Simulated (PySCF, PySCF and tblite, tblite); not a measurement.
# C₅H₅BCl₂: a path driven as a shift of bonds, and NMR exchange, part 2 of 4

PySCF and tblite. Atoms count from 0.

### Step 11. Saddle search, leg 3

The job: settings as JSON, then the geometry in Å.

```
{"job": {"xc": "GFN2-xTB", "basis": "xTB", "kind": "saddle"}, "charge": 0, "multiplicity": 1}
Cl     1.912179     0.696023    -2.368791
B      1.205826     0.046008    -0.903409
Cl     2.093974    -1.238153    -0.115304
C     -0.057772     0.610373     1.286257
C      0.121470     1.038929    -0.068219
C     -0.572046     0.024019    -0.897122
C     -1.064283    -0.946154    -0.008662
C     -0.726117    -0.593387     1.298558
H      0.335806     1.127367     2.142397
H      0.207040     2.077291    -0.342939
H     -0.945532     0.189418    -1.891849
H     -1.566381    -1.850245    -0.301868
H     -0.944163    -1.181490     2.170951
```

The program printed:

```text
step      E/eV     max force
  0    -642.18322   0.0462
  1    -642.18274   0.0877
  2    -642.18288   0.0160
  3    -642.18297   0.0191
  4    -642.18298   0.0042
  5    -642.18298   0.0010
lowest wavenumbers (cm-1): -166.0 104.6 143.1 219.3 242.9 260.9
```

Point group Cs; 1 imaginary mode, 166i cm⁻¹, carried by B1, C4, C5. Steps downhill from it reached both ends.

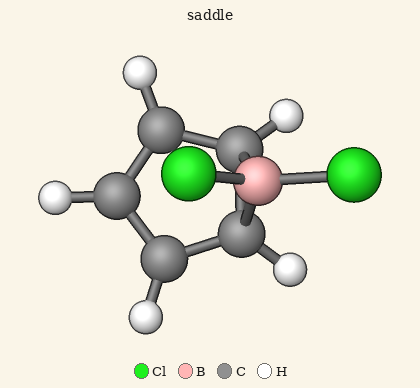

The saddle point.

### Step 12. DFT refinement, start: PBE0-D3(BJ)/def2-SVP

The job: settings as JSON, then the geometry in Å.

```
{"job": {"xc": "PBE0", "basis": "def2-SVP", "kind": "refine"}, "charge": 0, "multiplicity": 1}
Cl     3.074402     1.407827     0.072668
B      1.861178     0.190127     0.046517
Cl     2.258371    -1.355797    -0.579149
C      0.371129     0.524286     0.520160
C     -0.396784     0.848629    -0.735140
C     -1.375918    -0.053145    -0.903434
C     -1.367836    -0.982495     0.199060
C     -0.382245    -0.654129     1.047652
H      0.360278     1.363686     1.218277
H     -0.145439     1.676160    -1.371383
H     -2.083084    -0.084001    -1.712704
H     -2.063737    -1.794617     0.306222
H     -0.111963    -1.150012     1.960986
```

The program printed:

```text
step      E/eV     max force
  0    -30962.45410   1.3643
  1    -30962.53231   0.5195
  2    -30962.55308   0.2507
  3    -30962.55825   0.1578
  4    -30962.55825   0.2057
  5    -30962.55927   0.0612
  6    -30962.55988   0.0462
  7    -30962.56008   0.0187
  8    -30962.56010   0.0149
```

Wall time 2.1 min (1 thread of Arm Neoverse V1, shared host); peak memory 0.61 GiB.

Gain 0.106 eV; displacement 0.12 Å root mean square.

**DFT refinement, saddle of leg 1: PBE0-D3(BJ)/def2-SVP**

The job: settings as JSON, then the geometry in Å.

```
{"job": {"xc": "PBE0", "basis": "def2-SVP", "kind": "refine"}, "charge": 0, "multiplicity": 1}
Cl     2.764718     1.369973    -0.475741
B      1.450017     0.217341    -0.335754
Cl     1.830247    -1.446622    -0.722660
C      0.232606     0.615433     0.822668
C     -0.132537     0.860917    -0.592455
C     -1.063449    -0.152495    -0.935826
C     -1.252678    -0.991649     0.151091
C     -0.506782    -0.527038     1.222887
H      0.571842     1.375409     1.505383
H     -0.092805     1.822567    -1.074535
H     -1.494306    -0.280945    -1.912114
H     -1.870270    -1.870491     0.157841
H     -0.436601    -0.992400     2.189213
```

The program printed:

```text
step      E/eV     max force
  0    -30962.33719   0.7488
  1    -30962.41740   0.3045
  2    -30962.42485   0.0727
  3    -30962.42076   0.1977
  4    -30962.42510   0.0093
```

Run time: 72 s. Hardware: 1 thread of Arm Neoverse V1, shared host; peak memory 0.61 GiB.

Gain 0.088 eV; displacement 0.04 Å root mean square.

DFT refinement, minimum 1: PBE0-D3(BJ)/def2-SVP:

The job: settings as JSON, then the geometry in Å.

```
{"job": {"xc": "PBE0", "basis": "def2-SVP", "kind": "refine"}, "charge": 0, "multiplicity": 1}
Cl     2.803220     1.599897    -0.990270
B      1.633019     0.348496    -0.847367
Cl     2.131061    -1.275864    -1.076359
C      0.082801     0.525049     1.073728
C      0.131109     0.694957    -0.422992
C     -0.883605    -0.302283    -0.880577
C     -1.373182    -0.971537     0.173823
C     -0.775065    -0.459479     1.381884
H      0.677783     1.116002     1.744226
H     -0.134535     1.713368    -0.713543
H     -1.124195    -0.446662    -1.917097
H     -2.104706    -1.758748     0.151905
H     -1.013338    -0.812227     2.369138
```

The program printed:

```text
step      E/eV     max force
  0    -30962.45495   1.3654
  1    -30962.54586   0.2711
  2    -30962.55528   0.1381
  3    -30962.55817   0.1620
  4    -30962.55917   0.0674
  5    -30962.55954   0.0157
  6    -30962.55960   0.0092
```

It took 97 s on 1 thread of Arm Neoverse V1, shared host; peak memory 0.61 GiB.

Relaxing gained 0.105 eV and moved the atoms by 0.11 Å on average (rms).

### Step 13. DFT refinement, saddle of leg 2: PBE0-D3(BJ)/def2-SVP

The job: settings as JSON, then the geometry in Å.

```
{"job": {"xc": "PBE0", "basis": "def2-SVP", "kind": "refine"}, "charge": 0, "multiplicity": 1}
Cl     2.601817     1.505917    -1.682138
B      1.629621     0.354993    -0.856066
Cl     2.256860    -1.220914    -0.602847
C      0.065966     0.473906     1.146279
C      0.166741     0.735622    -0.328426
C     -0.848415    -0.222164    -0.880831
C     -1.375578    -0.947681     0.116685
C     -0.809806    -0.516992     1.370936
H      0.651443     1.010132     1.869260
H     -0.079325     1.770739    -0.572789
H     -1.062476    -0.294751    -1.930562
H     -2.117754    -1.719787     0.023895
H     -1.079095    -0.929023     2.326606
```

The program printed:

```text
step      E/eV     max force
  0    -30962.43809   1.3581
  1    -30962.52418   0.3908
  2    -30962.53007   0.1500
  3    -30962.53225   0.1407
  4    -30962.53394   0.0846
  5    -30962.53171   0.1323
  6    -30962.52565   0.0828
  7    -30962.52301   0.2485
  8    -30962.52465   0.0967
  9    -30962.52467   0.0614
 10    -30962.52582   0.0866
 11    -30962.52710   0.0753
 12    -30962.53001   0.1261
 13    -30962.53047   0.0851
 14    -30962.53036   0.0554
 15    -30962.52964   0.1529
 16    -30962.53016   0.0568
 17    -30962.53001   0.0809
 18    -30962.52982   0.0988
 19    -30962.53015   0.0452
 20    -30962.53013   0.0385
 21    -30962.53019   0.0052
```

Wall time 5.3 min (1 thread of Arm Neoverse V1, shared host); peak memory 0.61 GiB.

Relaxing gained 0.092 eV and moved the atoms by 0.06 Å on average (rms).

DFT refinement, minimum 2: PBE0-D3(BJ)/def2-SVP:

The job: settings as JSON, then the geometry in Å.

```
{"job": {"xc": "PBE0", "basis": "def2-SVP", "kind": "refine"}, "charge": 0, "multiplicity": 1}
Cl     2.277437     1.196634    -2.197692
B      1.632189     0.340873    -0.853426
Cl     2.487988    -1.018118    -0.253929
C      0.063652     0.423866     1.215476
C      0.219537     0.759620    -0.232755
C     -0.797375    -0.148585    -0.874372
C     -1.371561    -0.910633     0.068966
C     -0.839927    -0.556700     1.361794
H      0.640001     0.903581     1.984097
H     -0.002781     1.808945    -0.436745
H     -0.982102    -0.157039    -1.932017
H     -2.128866    -1.657636    -0.087500
H     -1.147826    -1.013841     2.284602
```

The program printed:

```text
step      E/eV     max force
  0    -30962.45411   1.3639
  1    -30962.53207   0.5171
  2    -30962.55259   0.2515
  3    -30962.55761   0.1871
  4    -30962.55894   0.1292
  5    -30962.55951   0.0212
  6    -30962.55965   0.0157
  7    -30962.55967   0.0148
```

It took 1.8 min on 1 thread of Arm Neoverse V1, shared host; peak memory 0.61 GiB.

Gain 0.106 eV; displacement 0.12 Å root mean square.

**DFT refinement, saddle of leg 3: PBE0-D3(BJ)/def2-SVP**

The job: settings as JSON, then the geometry in Å.

```
{"job": {"xc": "PBE0", "basis": "def2-SVP", "kind": "refine"}, "charge": 0, "multiplicity": 1}
Cl     1.913149     0.718035    -2.360341
B      1.181477     0.012456    -0.930886
Cl     2.103993    -1.234356    -0.120016
C     -0.063224     0.617743     1.282341
C      0.106887     1.046321    -0.058957
C     -0.545431     0.016014    -0.901063
C     -1.058320    -0.953926    -0.002123
C     -0.734746    -0.594734     1.296869
H      0.333548     1.127339     2.141501
H      0.233618     2.076448    -0.344413
H     -0.955871     0.198519    -1.879298
H     -1.556959    -1.858666    -0.298901
H     -0.958122    -1.171193     2.175289
```

The program printed:

```text
step      E/eV     max force
  0    -30962.33714   0.7496
  1    -30962.41746   0.3034
  2    -30962.42491   0.0723
  3    -30962.42084   0.1956
  4    -30962.42514   0.0092
```

It took 77 s on 1 thread of Arm Neoverse V1, shared host; peak memory 0.61 GiB.

The energy fell by 0.088 eV, and the atoms moved 0.04 Å (root mean square).

### Step 14. Shieldings, start: B3LYP/pcSseg-1

The job: settings as JSON, then the geometry in Å.

```
{"job": {"kind": "nmr", "xc": "B3LYP", "basis": "pcSseg-1", "pop": false}, "charge": 0, "multiplicity": 1}
Cl     2.952719     1.457351    -0.161171
B      1.750750     0.181882     0.000535
Cl     2.171729    -1.417482    -0.570576
C      0.336068     0.536557     0.610851
C     -0.350105     0.879779    -0.679906
C     -1.303901    -0.058271    -0.919029
C     -1.349198    -0.994087     0.188480
C     -0.416131    -0.640822     1.107520
H      0.444261     1.377580     1.313968
H     -0.084813     1.729086    -1.309867
H     -1.948581    -0.099155    -1.798757
H     -2.020521    -1.851822     0.252228
H     -0.183926    -1.164079     2.035457
```

The program printed:

```text
coarse grid: 12864 points
cycle   1  E = -1138.7112973911  dE =  1.166e+00  |g| = 4.467e-01  |ddm| = 3.443e+00
cycle   2  E = -1138.6669883468  dE =  4.431e-02  |g| = 6.156e-01  |ddm| = 1.032e+00
cycle   3  E = -1138.7646275397  dE = -9.764e-02  |g| = 9.653e-02  |ddm| = 6.540e-01
cycle   4  E = -1138.7666396867  dE = -2.012e-03  |g| = 4.993e-02  |ddm| = 1.428e-01
cycle   5  E = -1138.7672386455  dE = -5.990e-04  |g| = 1.439e-02  |ddm| = 5.206e-02
cycle   6  E = -1138.7672871697  dE = -4.852e-05  |g| = 2.816e-03  |ddm| = 1.443e-02
cycle   7  E = -1138.7672886217  dE = -1.452e-06  |g| = 1.380e-03  |ddm| = 3.411e-03
final grid: 117600 points
cycle   8  E = -1138.8157679198  dE = -2.900e-05  |g| = 6.728e-03  |ddm| = 2.814e-02
cycle   9  E = -1138.8157573096  dE =  1.061e-05  |g| = 9.331e-03  |ddm| = 1.550e-02
cycle  10  E = -1138.8157797250  dE = -2.242e-05  |g| = 8.160e-04  |ddm| = 9.172e-03
cycle  11  E = -1138.8157798755  dE = -1.505e-07  |g| = 3.182e-04  |ddm| = 1.003e-03
cycle  12  E = -1138.8157799013  dE = -2.572e-08  |g| = 6.589e-05  |ddm| = 3.273e-04
cycle  13  E = -1138.8157799022  dE = -9.350e-10  |g| = 2.720e-05  |ddm| = 8.217e-05
converged SCF energy = -1138.8157799022

GIAO shielding tensors (ppm)
atom      isotropic    diamagn.    paramagn.     s11        s22        s33       span
  0 Cl     648.466    1147.220    -498.755    351.976    762.396    831.024    479.048
  1 B       36.224     190.112    -153.888     -7.103     36.902     78.873     85.976
  2 Cl     735.855    1147.694    -411.839    467.570    807.567    932.429    464.858
  3 C      114.860     250.558    -135.698     93.044    110.677    140.858     47.815
  4 C       46.567     255.746    -209.179    -58.659     53.211    145.150    203.809
  5 C       31.403     252.207    -220.804    -73.117     24.357    142.968    216.085
  6 C       35.165     252.712    -217.547    -67.375     31.808    141.060    208.436
  7 C       30.087     252.853    -222.766    -81.801     20.144    151.917    233.718
  8 H       27.333      29.494      -2.160     23.208     26.897     31.895      8.687
  9 H       25.266      31.418      -6.152     22.988     24.735     28.075      5.087
 10 H       24.439      30.385      -5.946     22.708     23.287     27.322      4.614
 11 H       24.427      30.285      -5.859     23.163     23.392     26.725      3.561
 12 H       24.521      30.761      -6.240     23.268     23.821     26.473      3.205
```

Wall time 21 s (1 thread of Arm Neoverse V1, shared host); peak memory 0.82 GiB.

This run: HOMO -6.58 eV, LUMO -1.74 eV; dipole 1.51 D.

### Step 15. Shieldings, saddle of leg 1: B3LYP/pcSseg-1

The job: settings as JSON, then the geometry in Å.

```
{"job": {"kind": "nmr", "xc": "B3LYP", "basis": "pcSseg-1", "pop": false}, "charge": 0, "multiplicity": 1}
Cl     2.730877     1.401009    -0.463197
B      1.416131     0.204117    -0.329243
Cl     1.851201    -1.467324    -0.730687
C      0.200199     0.635583     0.828142
C     -0.162027     0.879258    -0.574940
C     -1.077345    -0.143525    -0.934355
C     -1.288253    -0.984790     0.161367
C     -0.519193    -0.519453     1.231063
H      0.638108     1.376415     1.497062
H     -0.030309     1.826452    -1.097968
H     -1.474875    -0.293575    -1.938912
H     -1.875969    -1.902530     0.153536
H     -0.408545    -1.011638     2.198131
```

The program printed:

```text
coarse grid: 12864 points
cycle   1  E = -1138.7067681533  dE =  1.273e+00  |g| = 4.182e-01  |ddm| = 3.470e+00
cycle   2  E = -1138.6691668327  dE =  3.760e-02  |g| = 5.784e-01  |ddm| = 9.790e-01
cycle   3  E = -1138.7504137002  dE = -8.125e-02  |g| = 1.368e-01  |ddm| = 6.548e-01
cycle   4  E = -1138.7555443702  dE = -5.131e-03  |g| = 4.114e-02  |ddm| = 1.993e-01
cycle   5  E = -1138.7559245900  dE = -3.802e-04  |g| = 1.356e-02  |ddm| = 4.639e-02
cycle   6  E = -1138.7559685854  dE = -4.400e-05  |g| = 1.965e-03  |ddm| = 1.565e-02
cycle   7  E = -1138.7559692842  dE = -6.987e-07  |g| = 8.043e-04  |ddm| = 2.500e-03
final grid: 117600 points
cycle   8  E = -1138.8037782201  dE = -3.720e-05  |g| = 5.790e-03  |ddm| = 2.962e-02
cycle   9  E = -1138.8037701617  dE =  8.058e-06  |g| = 8.009e-03  |ddm| = 1.418e-02
cycle  10  E = -1138.8037870527  dE = -1.689e-05  |g| = 6.287e-04  |ddm| = 8.794e-03
cycle  11  E = -1138.8037871192  dE = -6.642e-08  |g| = 4.155e-04  |ddm| = 1.138e-03
cycle  12  E = -1138.8037871641  dE = -4.490e-08  |g| = 8.364e-05  |ddm| = 4.625e-04
cycle  13  E = -1138.8037871656  dE = -1.578e-09  |g| = 3.454e-05  |ddm| = 1.155e-04
cycle  14  E = -1138.8037871659  dE = -3.013e-10  |g| = 6.443e-06  |ddm| = 3.832e-05
converged SCF energy = -1138.8037871659

GIAO shielding tensors (ppm)
atom      isotropic    diamagn.    paramagn.     s11        s22        s33       span
  0 Cl     628.682    1147.466    -518.784    320.816    770.282    794.947    474.130
  1 B       53.257     187.532    -134.275      3.159     73.951     82.661     79.502
  2 Cl     876.677    1147.571    -270.894    702.257    884.013   1043.761    341.504
  3 C       87.596     253.754    -166.158     38.492     68.852    155.446    116.955
  4 C       87.429     253.766    -166.338     38.148     68.638    155.500    117.352
  5 C       10.427     251.220    -240.793    -92.788    -29.947    154.016    246.804
  6 C       39.681     252.902    -213.220    -47.667     15.503    151.208    198.874
  7 C       10.422     251.216    -240.794    -92.827    -29.940    154.034    246.861
  8 H       25.862      30.612      -4.749     22.044     27.023     28.520      6.476
  9 H       25.855      30.622      -4.767     22.038     27.024     28.503      6.465
 10 H       23.640      30.155      -6.515     21.745     23.038     26.138      4.393
 11 H       24.221      30.067      -5.846     23.152     24.671     24.840      1.689
 12 H       23.639      30.153      -6.514     21.747     23.039     26.131      4.385
```

Wall time 34 s (1 thread of Arm Neoverse V1, shared host); peak memory 0.83 GiB.

Key values: HOMO -7.20 eV, LUMO -2.44 eV; dipole 2.80 D.

The fields below are evaluated on a grid from the run's orbitals.

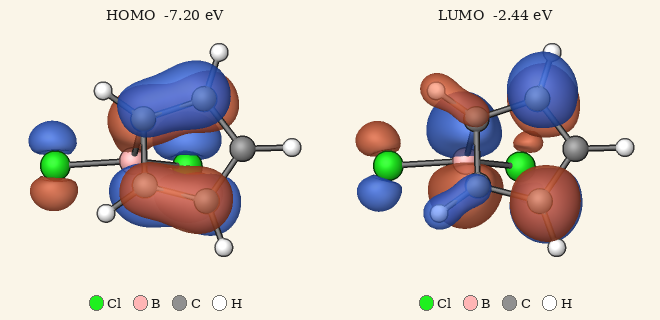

Frontier orbitals at B3LYP/pcSseg-1; each surface holds 70 % of the orbital's density, blue and red mark the sign.

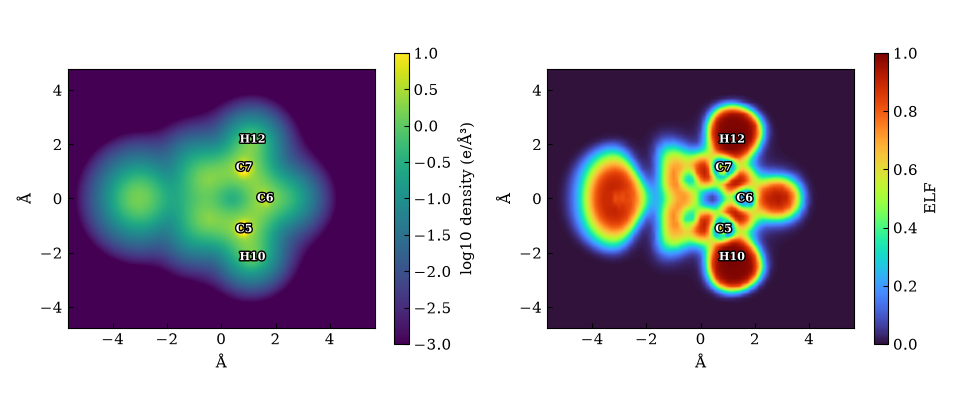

Density (left) and ELF (right) in a plane through or near 5 of the atoms.

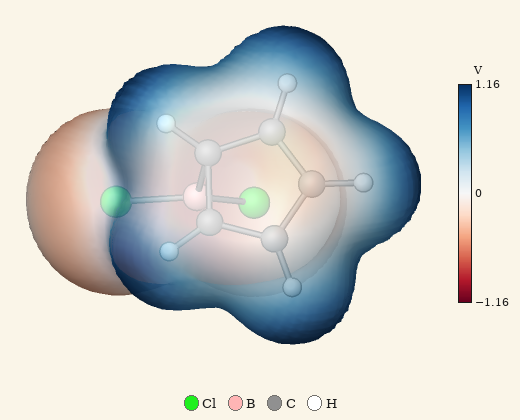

The potential that a unit positive charge feels on the 0.002 e/bohr³ surface, from -0.83 V near Cl2 to 1.16 V near H10.

(Part 2 of 4 ends here.)
